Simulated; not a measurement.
# A low-energy model for OsSe2 (1T sheet): bands, U and J

Wanted: the parameters of a Hubbard-Kanamori model for OsSe2 (1T sheet).

Calculated with an electronic-structure code; non-magnetic PBEsol, then constrained RPA, plane waves, PAW.

## Step 1: Starting point

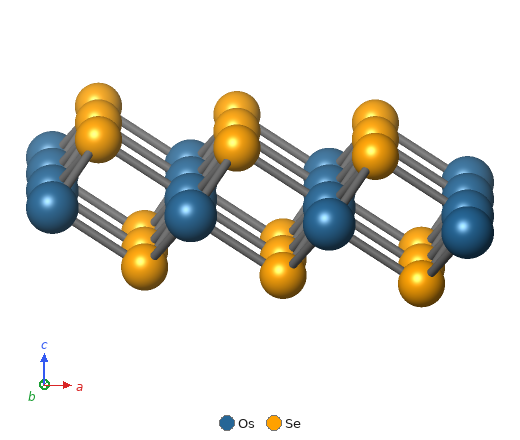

The cell as given, nearly edge on (osmium blue, selenium orange). 3×3×1 cells are drawn. Some periodic images of atoms are drawn too.

The cell holds 3 atoms: 1 Os and 2 Se. Cell: a = 3.609 Å, b = 3.609 Å, c = 29.947 Å, α = 90.0°, β = 90.0°, γ = 120.0°. Vacuum lies along c.

Coordinates:

```cif
data_structure
_symmetry_space_group_name_H-M 'P 1'
_symmetry_Int_Tables_number 1
_cell_length_a 3.6087
_cell_length_b 3.6087
_cell_length_c 29.9469
_cell_angle_alpha 90.000
_cell_angle_beta 90.000
_cell_angle_gamma 120.000
_cell_volume 337.74
loop_
_atom_site_label
_atom_site_type_symbol
_atom_site_fract_x
_atom_site_fract_y
_atom_site_fract_z
_atom_site_occupancy
Os1 Os 0.00000 0.00000 0.31845 1
Se2 Se 0.33333 0.66667 0.36353 1
Se3 Se 0.66667 0.33333 0.27338 1
```

The structure was relaxed with PBEsol. The structure was generated from a model, not taken from a measurement. The runs that relaxed it are not among those shown. The program's search for lower electronic states was switched off, so nothing shows that the state found is the lowest. Spin-orbit coupling is left out unless a step names it. The default PAW set here is soft_2. Its files were made with PBE. The Coulomb interaction is cut off across the vacuum.

## Step 2: PBEsol bands and orbital weights

This step: DFT, PBEsol, plane waves, PAW.

The input, input.yaml:

```yaml
crystal:
  lattice:
    - [0.0, 2.55171434, 2.55171434]
    - [2.55171434, -2.55171434, 0.0]
    - [17.28985399, 17.28985399, -17.28985399]
  atoms:
    - { symbol: Os, position: [0.0, 0.0, 0.3184544851] }
    - { symbol: Se, position: [0.3333333333, 0.6666666667, 0.3635272035] }
    - { symbol: Se, position: [0.6666666667, 0.3333333333, 0.2733817666] }
  periodic: [true, true, false]
kpoints:
  mp_grid: { grid: [6, 6, 1] }
  band_path:
    path:
      - [0.0, 0.0, 0.0]
      - [0.5, 0.0, 0.0]
      - [0.33333333, 0.33333333, 0.0]
      - [0.0, 0.0, 0.0]
    npoints: 10
hamiltonian:
  xc: pbesol
scf:
  occupations: { method: gaussian, width: 0.08 }
  n_extra_bands: 19
  max_iter: 150
  lower_state_search: "off"
output:
  eigenvalues: true
  forces: true
  stress: true
  fatbands: true
  write_density: true
  write_potential: true
  elf: true
  volumetric_format: npy
```

Launch:

```
$ dft run input.yaml --threads 4 --pin off --max-ram 14745MiB --backend cpu --events-out ev --progress --plain --runs-dir out
```

Numbers of over 12 decimals in the logs are rounded to 6 here.

The program printed:

```text
scf.n_extra_bands = 19 over 24 filled bands (N_el = 48.0): the run solves 43 bands
Engine: dft, aarch64-unknown-linux-gnu
Pseudopotentials: kind: paw
Pseudopotential: Os, paw, valence charge 16, recommended cutoff 420 eV (normal), Os.paw
Pseudopotential: Se, paw, valence charge 16, recommended cutoff 420 eV (normal), Se.paw
Functional definition: PBEsol
  exchange = pbesol_x
  correlation = pbesol_c
Crystal: 3 atoms, lattice volume = 337.735 Å³
Basis set: ecut = 420 eV, 6533 PW (Γ), exchange–correlation on 50×50×432 points (8 copies of the dense FFT grid, shifted against one another)
Bands: 43, of which v1, the nominal top of the filled ones, is band 24 counted from 1 (23 counted from 0)
Symmetry: 12 space group operations
Space group: P-3m1 (ITA 164), of the structure as read, at distance tolerance 7.0e-5 Å
k-points: 7 of 36
Non-local potential: Os, projectors of the file, l = 0: 3, l = 1: 2, l = 2: 2, l = 3: 1
Non-local potential: Se, projectors of the file, l = 0: 2, l = 1: 2, l = 2: 3, l = 3: 1
PAW form: soft (Blöchl's): semilocal exchange-correlation on the pseudo side does not see the compensation charge
PAW frozen core: Os, regenerated for the run's functional, and the local potential with it (the file was generated under x = pbe(κ = 0.804, μ = 0.219515), c = pbe(β = 0.066725))
PAW frozen core: Se, regenerated for the run's functional, and the local potential with it (the file was generated under x = pbe(κ = 0.804, μ = 0.219515), c = pbe(β = 0.066725))
PAW one-centre angular grid: Os, 590 points (default); XC on 64 Gauss nodes
PAW one-centre angular grid: Se, 590 points (default); XC on 64 Gauss nodes
Initial density: superposition of atomic densities (neutral atoms: chi_scale 0, normalization atom), corrected by the library's trained network
Initial wavefunctions: pseudopotential atomic-orbital guess
Functional: x = pbesol(κ = 0.804, μ = 0.123457), c = pbesol(β = 0.046)
SCF iter   1: F=—  HF=-22098.978745 eV  |F-HF|=—  |Δ(HF+E_count)|=         —  Δρ=2.81e-3  dr2=2.25e-2  ethr=1.77e-3  ⟨swp⟩=11.0  Hψ=1982  notcnv=0  defer=65
preconditioner: auto → LDOS  [metal: Δε(μ)=0.016 eV  Ē_g=12.965 eV  σ=0.080 eV  W_gap=0.11  n_scr=18 (ndim 8)  ℏωp=9.0 eV  f_vac=0.787  D(μ)=8.87/eV (n_scr^D=74)  β→1.0]
SCF iter   2: F=—  HF=-22098.978178 eV  |F-HF|=—  |Δ(HF+E_count)|=   5.67e-4  Δρ=1.93e-3  dr2=1.54e-2  ethr=4.68e-5  ⟨swp⟩=3.3  Hψ=663  notcnv=0  defer=84
SCF iter   3: F=—  HF=-22098.975364 eV  |F-HF|=—  |Δ(HF+E_count)|=   2.81e-3  Δρ=7.01e-4  dr2=4.51e-3  ethr=3.21e-5  ⟨swp⟩=3.7  Hψ=496  notcnv=0  defer=84
SCF iter   4: F=—  HF=-22098.975126 eV  |F-HF|=—  |Δ(HF+E_count)|=   2.38e-4  Δρ=5.22e-4  dr2=1.30e-3  ethr=9.40e-6  ⟨swp⟩=3.1  Hψ=334  notcnv=0  defer=84
SCF iter   5: F=—  HF=-22098.974922 eV  |F-HF|=—  |Δ(HF+E_count)|=   2.05e-4  Δρ=2.46e-4  dr2=4.14e-4  ethr=2.71e-6  ⟨swp⟩=3.0  Hψ=368  notcnv=0  defer=84
SCF iter   6: F=—  HF=-22098.974932 eV  |F-HF|=—  |Δ(HF+E_count)|=   1.01e-5  Δρ=5.75e-5  dr2=1.70e-5  ethr=8.62e-7  ⟨swp⟩=2.9  Hψ=331  notcnv=0  defer=84
SCF iter   7: F=—  HF=-22098.975033 eV  |F-HF|=—  |Δ(HF+E_count)|=   1.01e-4  Δρ=2.49e-5  dr2=2.78e-6  ethr=3.54e-8  ⟨swp⟩=3.1  Hψ=545  notcnv=0  defer=84
SCF iter   8: F=—  HF=-22098.975033 eV  |F-HF|=—  |Δ(HF+E_count)|=   1.33e-7  Δρ=1.10e-5  dr2=6.39e-7  ethr=5.78e-9  ⟨swp⟩=2.9  Hψ=424  notcnv=0  defer=84
SCF iter   9: F=-22098.975033 eV  HF=-22098.975033 eV  |F-HF|=4.78e-8  |Δ(HF+E_count)|=   1.91e-7  Δρ=2.30e-6  dr2=3.26e-8  ethr=2.08e-10  ⟨swp⟩=30.9  Hψ=3795  notcnv=0
SCF 1 converged in 9 iterations: F = -22098.975033 eV  dr2 = 3.26e-8
  greatest PAW one-centre occupation: 1.000 electrons in one spin orbital (limit 2), on the Se atom at site 2 (counted from 0), in its partial waves of l = 2
NSCF: frozen V_eff on 31 k-points
WARN: The input density's exchange-correlation potential varies sharply where the density is thin. Do not read a vacuum level from v_tot or v_xc, or from such a field of the output density. On a cell that repeats whose density bears no net charge and no dipole along the vacuum's axis use v_es (v_loc + v_h of the components); under efield.dipole_correction with no amplitude use v_es + v_field, which holds any external [...]
SCF converged after 9 iterations
Free energy (F): -22098.975033 eV
Harris-Foulkes:  -22098.975033 eV  (|F-HF|=4.78e-8)
Internal energy: -22098.945918 eV  (E = F + TS)
E sigma→0 (E₀):  -22098.960476 eV
Entropy (-TS):   -0.029116 eV (-9.705 meV/atom)
Fermi energy:    -4.852346 eV
--- Per-component energies (eV) ---
  E_band       = -1744.013981
  E_kinetic    = 801.142534
  E_local      = -118711.002261  (includes V_loc(G=0)·N_el)
  E_nonlocal   = -1181.716563
  E_hartree    = 58802.627942
  E_xc         = -470.730794
  E_vxc        = -478.368168  (∫ρ·V_xc dr)
  E_paw        = -12617.326589  (= ΣΔE_a)
  E_vpaw       = 220.643653  (= ΣTr[D̂ρ^β])
  E_aug_tail   = -0.001249  (compensation charges beyond the density's cutoff)
  E_ewald      = 51275.796229
  E_core_change = 2.264834  (= ΣΔE_core)
  E_smearing   = -0.029116  (= −TS)
  E_closure    = -0.000000  (closes the sum)
  Σ components = -22098.975033   (vs F -22098.975033, Δ=0.00e0)
--- Forces (eV/Å), atoms counted from 1 ---
  atom   1  Os    -0.00000000     0.00000000     0.00000000
  atom   2  Se     0.00171841     0.00171841    -0.00171841
  atom   3  Se    -0.00171841    -0.00171841     0.00171841
  max |Σ_I F_I| component: 4.34e-19 eV/Å
--- 2D stress c σ (N/m, compression-positive) ---
       -0.024581       0.012290      -0.012290
        0.012290      -0.024581      -0.012290
       -0.012290      -0.012290      -0.024581
  P = ½ c Tr σ = -0.0369 N/m
--- Band table (eV; the first three rows and the last of 7) ---
  k-point 0: bands = [... 20 lower, -6.7179, -6.4168, -5.4340, -5.3414, -5.3414, -1.1827 (-1.1827°), -1.1827 (-1.1827°), -0.7911 (-0.7916°), ... 15 higher]
  k-point 1: bands = [... 20 lower, -7.2776, -6.2704, -5.9283, -4.8629, -4.5575, -2.6345, -1.5859, -0.0873 (-0.0892°), ... 15 higher]
  k-point 2: bands = [... 20 lower, -7.4788, -6.8205, -6.2769, -5.0844, -4.7582, -2.2611, -1.5967, -0.0422 (-0.0422°), ... 15 higher]
  k-point 6: bands = [... 20 lower, -8.3084, -7.9388, -6.2460, -4.8430, -4.8430, -2.3531, -2.3531, 1.2577, ... 15 higher]
  ° read free of the cell's end (the report's vacuum.weakly_bound_levels)
  °? not known for the slab's own: over its row's bound_up_to_ev there, or no deeper under its free states than its continued_xc_part_ev in size
```

Wall time 8.2 s (4 threads of Arm Neoverse V2, shared host); peak memory 0.73 GiB; 32 s of CPU time.

In the SCF lines HF is the Harris–Foulkes energy and dr2 the Hartree energy of the density residual, in eV; the loop may stop once dr2 is under the threshold and the program's other checks hold. Hψ counts applications of the Hamiltonian.

Electronic bands along the path, in eV, zero at the Fermi level:

```tsv
point	band 21	band 22	band 23	band 24	band 25	band 26	band 27	band 28
Γ	-1.87	-1.56	-0.58	-0.49	-0.49	3.67	3.67	4.06
M	-2.27	-2.25	-1.60	-0.81	-0.61	3.45	3.47	4.80
K	-3.46	-3.09	-1.39	0.01	0.01	2.50	2.50	6.11
Γ	-1.87	-1.56	-0.58	-0.49	-0.49	3.67	3.67	4.06
```

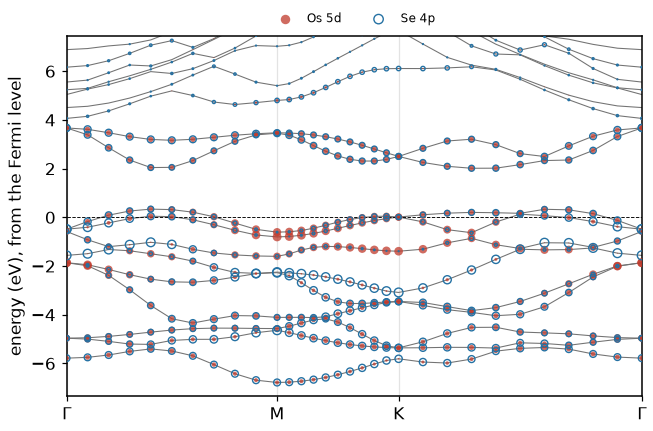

Electronic bands along the path; dots are coloured as in the legend, and their area grows with the weight.

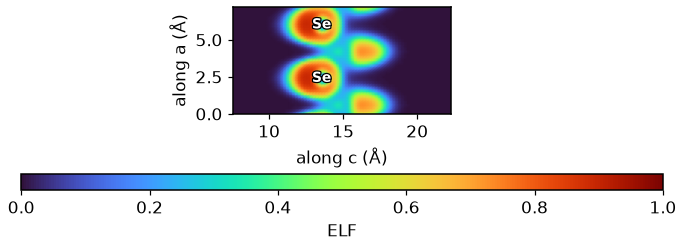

ELF in the ca plane at fractional y = 0.333, with atoms of Se within 0.2 Å of it. It is the smooth field of the valence electrons, not physical close to the nuclei. The far vacuum is left out of the map.

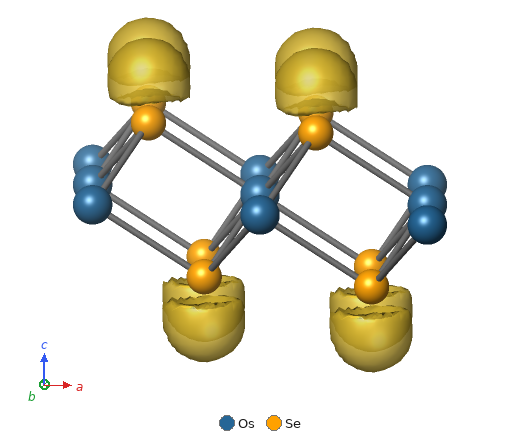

Surface of ELF = 0.81. 2×2×1 cells are drawn.

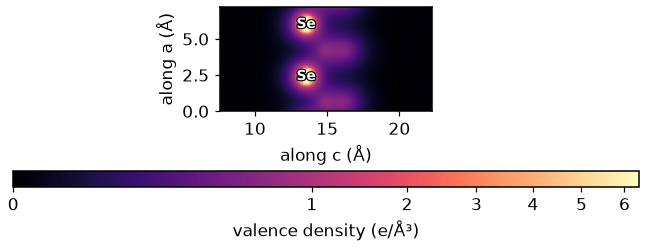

Valence density in the ca plane at fractional y = 0.333, with atoms of Se within 0.2 Å of it. It is the smooth field of the valence electrons, not physical close to the nuclei. The colour scale is stretched toward low values. The far vacuum is left out of the map.

## Step 3: Constrained RPA: Os t2g + anion p, bands v8 to c1, 6×6×1 mesh, medium accuracy

Constrained RPA screens the interaction with every transition except those inside the target bands, which a later many-body model would treat itself.

This step: constrained RPA on PBEsol, plane waves, PAW.

input.yaml, the sections that differ from step 2:

```yaml
kpoints:
  mp_grid: { grid: [6, 6, 1] }
output:
  crpa:
    kmesh: [6, 6, 1]
    target_bands: [v8, c1]
    projections:
      - { species: Os, l: d, shell: 5, orbitals: [dxz, dyz, dxy] }
      - { species: Se, l: p, shell: 4 }
  local_orbitals:
    kmesh: [12, 12, 1]
    orbitals:
      - { species: Os, l: d, shell: 5, orbitals: [dxz, dyz, dxy] }
      - { species: Se, l: p, shell: 4 }
    window: { bands: [v8, c1] }
    seedname: lo
# crystal, hamiltonian, scf: as in step 2
```

The program printed:

```text
[...]
Crystal: 3 atoms, lattice volume = 337.735 Å³
Basis set: ecut = 420 eV, 6533 PW (Γ)
Bands: 43, of which v1, the nominal top of the filled ones, is band 24 counted from 1 (23 counted from 0)
Symmetry: 12 space group operations
[...]
k-points: 7 of 36
[...]
SCF iter   1: F=—  HF=-22098.978884 eV  |F-HF|=—  |Δ(HF+E_count)|=         —  Δρ=2.81e-3  dr2=2.25e-2  ethr=1.77e-3  ⟨swp⟩=11.0  Hψ=1982  notcnv=0  defer=65
[...]
SCF iter   9: F=-22098.975047 eV  HF=-22098.975047 eV  |F-HF|=1.82e-8  |Δ(HF+E_count)|=   1.36e-7  Δρ=2.33e-6  dr2=3.29e-8  ethr=2.08e-10  ⟨swp⟩=21.1  Hψ=2547  notcnv=0
SCF 1 converged in 9 iterations: F = -22098.975047 eV  dr2 = 3.29e-8
[...]
NSCF: frozen V_eff on 22 k-points
[...]
cRPA screening: q 1/36
cRPA screening: q 2/36
cRPA screening: q 6/36 (q-point 3)
cRPA screening: q 10/36 (q-point 4)
cRPA screening: q 12/36 (q-point 8)
cRPA screening: q 14/36 (q-point 9)
cRPA screening: q 18/36 (q-point 10)
cRPA screening: q 22/36 (q-point 11)
cRPA screening: q 26/36 (q-point 12)
cRPA screening: q 28/36 (q-point 15)
cRPA screening: q 30/36 (q-point 16)
cRPA screening: q 34/36 (q-point 17)
cRPA screening: q 36/36 (q-point 22)
SCF converged after 9 iterations
Free energy (F): -22098.975047 eV
[...]
Internal energy: -22098.945932 eV  (E = F + TS)
E sigma→0 (E₀):  -22098.960489 eV
Entropy (-TS):   -0.029116 eV (-9.705 meV/atom)
Fermi energy:    -4.852298 eV
[...]
--- Band table (eV; the first three rows and the last of 7) ---
  k-point 0: bands = [... 20 lower, -6.7179, -6.4167, -5.4340, -5.3414, -5.3414, -1.1826, -1.1826, -0.7901, ... 15 higher]
  k-point 1: bands = [... 20 lower, -7.2775, -6.2704, -5.9282, -4.8629, -4.5575, -2.6344, -1.5859, -0.0870, ... 15 higher]
  k-point 2: bands = [... 20 lower, -7.4788, -6.8204, -6.2768, -5.0843, -4.7582, -2.2610, -1.5966, -0.0419, ... 15 higher]
  k-point 6: bands = [... 20 lower, -8.3084, -7.9387, -6.2459, -4.8430, -4.8430, -2.3530, -2.3530, 1.2578, ... 15 higher]
  the weakly bound empty levels are not read free of the cell's end (no_gap_told)
--- cRPA (band scheme, projected local orbitals): target bands 17..25 (1-based), 9 Wannier function(s), 6×6×1 mesh, 50 bands' worth read of 55 solved, ecut_chi 136.0 eV, v(q+G=0) probe_charge, pair densities all_electron ---
  χ-basis size per q: N_G = 1194..1262
  window electrons = 16.0000, filled by tetrahedron_uncorrected; constrained ε̄⁻¹(q = 0, 0) head = 0.611470; min gauge Gram eig = 0.3297
  Kanamori averages over each shell's own Wannier functions (sites counted from 0, functions from 1):
  Each shell's averages of U are screened by what lies outside the whole window alone: parameters of one model of all the shells.
    Site 0, 5D, 3 of 5 d orbitals (Wannier functions 1, 2, 3; wannier90's mr 2, 3, 5):
      screened: U = 3.7437 eV, U' = 2.9345 eV, J = 0.3880 eV
      screened, to within: U = 7.4e-3 eV, U' = 7.4e-3 eV, J = 7.6e-4 eV
      bare: V = 13.4896 eV, V' = 12.3572 eV, J = 0.5518 eV
    Site 1, 4P, 3 of 3 p orbitals (Wannier functions 4, 5, 6; wannier90's mr 1, 2, 3):
      screened: U = 3.6914 eV, U' = 2.7940 eV, J = 0.3042 eV
      screened, to within: U = 8.5e-3 eV, U' = 8.5e-3 eV, J = 1.4e-3 eV
      bare: V = 10.6361 eV, V' = 8.9278 eV, J = 0.5112 eV
    Site 2, 4P, 3 of 3 p orbitals (Wannier functions 7, 8, 9; wannier90's mr 1, 2, 3):
      screened: U = 3.6914 eV, U' = 2.7940 eV, J = 0.3042 eV
      screened, to within: U = 8.5e-3 eV, U' = 8.5e-3 eV, J = 1.4e-3 eV
      bare: V = 10.6361 eV, V' = 8.9278 eV, J = 0.5112 eV
  Hermiticity witness max|P − P†| over intra, direct and exchange elements: 1.24e-14 eV (screened), 8.25e-17 eV (bare)
  Reality witness max|Im| over intra, direct and exchange elements: 3.03e-12 eV (screened), 4.21e-12 eV (bare)
```

It took 11 min on 4 threads; peak memory 2.1 GiB.

Numbers from this step:

```
U                                                 : 3.744 eV
U prime (inter-orbital)                           : 2.935 eV
J                                                 : 0.3880 eV
bare V                                            : 13.49 eV
bare J                                            : 0.5518 eV
stated bound on U                                 : 0.007400 eV
U over bare V                                     : 0.2775
electrons in the window                           : 16
head of the constrained inverse dielectric matrix : 0.6115
least eigenvalue of the projection's overlap      : 0.3297
target functions                                  : 9
bands in the sums                                 : 50
r.m.s. miss of the model bands                    : 8.93e-4 eV
width of the target bands                         : 7.120 eV
weight of the projected orbitals in the window    : 0.9440
```

On the Os t2g shell, screening brings the on-site interaction from 13.5 eV down to U = 3.74 eV.

Kanamori averages over each shell's functions. Crpa shells, by row:

```tsv
site	element	shell	orbitals	U (eV)	U' (eV)	J (eV)	bare V (eV)	bare V' (eV)	bare J (eV)	bound on U (eV)
1	Os	5D	3	3.744	2.935	0.388	13.49	12.36	0.5518	0.0074
2	Se	4P	3	3.691	2.794	0.3042	10.64	8.928	0.5112	0.008459
3	Se	4P	3	3.691	2.794	0.3042	10.64	8.928	0.5112	0.008459
```

Density-density elements U_iijj, eV. U matrix, by row:

```tsv
orbital	Os1 dxz	Os1 dyz	Os1 dxy	Se2 pz	Se2 px	Se2 py	Se3 pz	Se3 px	Se3 py
Os1 dxz	3.744	2.935	2.935	1.704	2.223	1.655	2.223	1.704	1.655
Os1 dyz	2.935	3.744	2.935	1.545	1.899	1.545	2.223	1.655	1.704
Os1 dxy	2.935	2.935	3.744	1.655	2.223	1.704	1.899	1.545	1.545
Se2 pz	1.704	1.545	1.655	3.691	2.794	2.794	1.517	1.622	1.414
Se2 px	2.223	1.899	2.223	2.794	3.691	2.794	1.622	1.517	1.414
Se2 py	1.655	1.545	1.704	2.794	2.794	3.691	1.414	1.414	1.315
Se3 pz	2.223	2.223	1.899	1.517	1.622	1.414	3.691	2.794	2.794
Se3 px	1.704	1.655	1.545	1.622	1.517	1.414	2.794	3.691	2.794
Se3 py	1.655	1.704	1.545	1.414	1.414	1.315	2.794	2.794	3.691
```

Exchange elements U_ijji, eV. J matrix, by row:

```tsv
orbital	Os1 dxz	Os1 dyz	Os1 dxy	Se2 pz	Se2 px	Se2 py	Se3 pz	Se3 px	Se3 py
Os1 dxz	-	0.388	0.388	0.032	0.178	0.007	0.178	0.032	0.007
Os1 dyz	0.388	-	0.388	0.003	0.056	0.003	0.178	0.007	0.032
Os1 dxy	0.388	0.388	-	0.007	0.178	0.032	0.056	0.003	0.003
Se2 pz	0.032	0.003	0.007	-	0.304	0.304	0.007	0.025	0.002
Se2 px	0.178	0.056	0.178	0.304	-	0.304	0.025	0.007	0.002
Se2 py	0.007	0.003	0.032	0.304	0.304	-	0.002	0.002	0.001
Se3 pz	0.178	0.178	0.056	0.007	0.025	0.002	-	0.304	0.304
Se3 px	0.032	0.007	0.003	0.025	0.007	0.002	0.304	-	0.304
Se3 py	0.007	0.032	0.003	0.002	0.002	0.001	0.304	0.304	-
```

Projected local orbitals of the target window. The electronic bands at the labelled points (eV, zero at the Fermi level; # counts the bands kept):

```tsv
point	#5	#6	#7	#8	#9
Γ	-1.87	-1.56	-0.58	-0.49	-0.49
M	-2.27	-2.25	-1.60	-0.81	-0.61
K	-3.46	-3.09	-1.39	0.01	0.01
Γ	-1.87	-1.56	-0.58	-0.49	-0.49
```

The same for Kohn-Sham, solved directly:

```tsv
point	#5	#6	#7	#8	#9
Γ	-1.87	-1.56	-0.58	-0.49	-0.49
M	-2.27	-2.25	-1.60	-0.81	-0.61
K	-3.46	-3.09	-1.39	0.01	0.01
Γ	-1.87	-1.56	-0.58	-0.49	-0.49
```

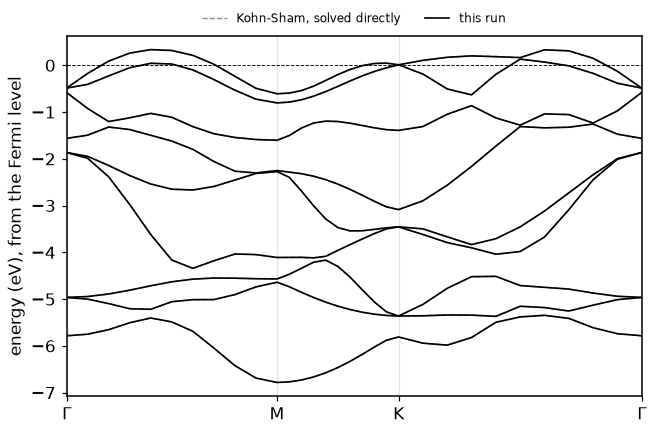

Electronic bands along the path; dashed: Kohn-Sham, solved directly.

Onsite levels, by row:

```tsv
orbital	level less Fermi level (eV)
Os1 dxz	-1.69
Os1 dyz	-1.69
Os1 dxy	-1.69
Se2 pz	-3.482
Se2 px	-3.482
Se2 py	-3.482
Se3 pz	-3.482
Se3 px	-3.482
Se3 py	-3.482
```

Largest distinct elements between sites. Hoppings, by row:

```tsv
from	to	cell	distance (Å)	t (eV)
Se2 py	Se3 py	-1 1 0	4.965	1.104
Se2 px	Os1 dxy	0 1 0	2.482	-0.8269
Os1 dxz	Os1 dxz	-1 -1 0	3.609	-0.3793
Se2 py	Se3 py	-1 0 0	3.41	0.3677
Se2 py	Se2 py	0 -1 0	3.609	0.2476
Se3 px	Se3 pz	-1 -1 0	3.609	0.2264
Se3 px	Os1 dxz	2 2 0	5.675	0.1693
Se2 pz	Se3 px	0 0 0	3.41	-0.1588
Os1 dxz	Se2 pz	-1 -1 0	2.482	-0.1358
Se2 pz	Se3 py	1 1 0	4.965	0.1177
Os1 dyz	Os1 dyz	-1 -1 0	3.609	0.0949
Se2 pz	Se3 pz	2 1 0	7.982	0.0841
```

[end of part 1 of 2]

[Paths, hosts, dates, memory and timing lines, banners, echoed tables and standing remarks are left out of the program output.]

[Logs are printed without paths, hosts, clocks, repeated set-up lines and the standing remarks that a program may print on its own settings, such as how far it seeks lower states.]

[Runs of the session that timed out or met a known fault of the program may be left out.]

[Hosts, paths, dates, database ids (printed as entryN), source tags and the programs' standing remarks are cut or masked in the printed files.]
